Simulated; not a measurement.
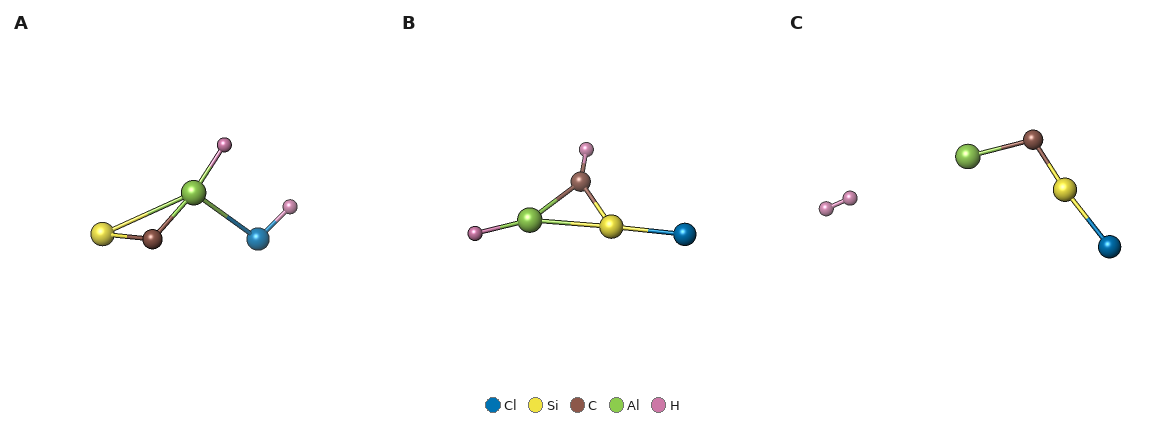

3 stationary structures of one formula. Geometries: PBE0-D4/def2-TZVP. Electronic energies: PBE-D4/def2-TZVPP, without zero-point energy. No frequency run is at hand to confirm each as a minimum.

**Rank them by energy, lowest first.**

B is lowest (Cs); A lies 2.501 eV above it (C1), C lies 2.825 eV above it (Cs).

Run times: 3 timed runs behind this (PBE-D4/def2-TZVPP; inputs of 6 atoms) took 1.5 to 2.8 s of wall time each, on 2 threads of Intel Xeon Platinum 8375C. The hosts were shared, and the program was a development build.
